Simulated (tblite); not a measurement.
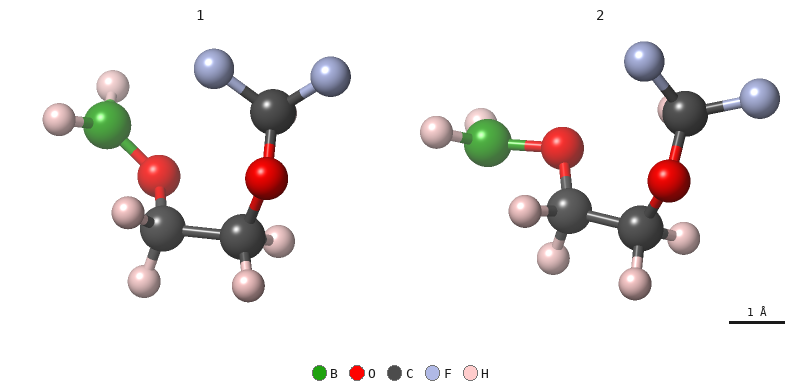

Two geometries of C3H7BF2O2, drawn at one scale. One is the start of a relaxation, the other its converged end. A ball-and-stick model, seen at a tilt.

All numbers below come from tblite, GFN2-xTB geometry optimisation, gas phase. 

Which geometry has the lower energy?

Structure 1 is the relaxed one. The energy falls by 32.4 kcal/mol in 105 geometry steps. An H atom moves most after the best rigid fit: 0.98 Å. By element the largest moves are H 0.98 Å, F 0.84 Å, O 0.56 Å, B 0.51 Å, C 0.35 Å. Among the contacts that change: B–O 1.451 → 1.328 Å, C–O 1.361 → 1.421 Å, C–C 1.472 → 1.532 Å, C–H 1.143 → 1.091 Å. Bond angles that change, for instance: B–O–C 109.0° → 124.6°, O–C–C 119.0° → 109.8°, H–B–H 115.8° → 122.8°. Groups turn about B–O by about 55°, C–O by about 40°, C–O by about 20°.

The GFN2-xTB geometry optimisation behind this (15 atoms in its input) needed 0.56 s on one thread of Arm Neoverse V1, with a peak memory of 0.18 GiB. The host was shared with other jobs.
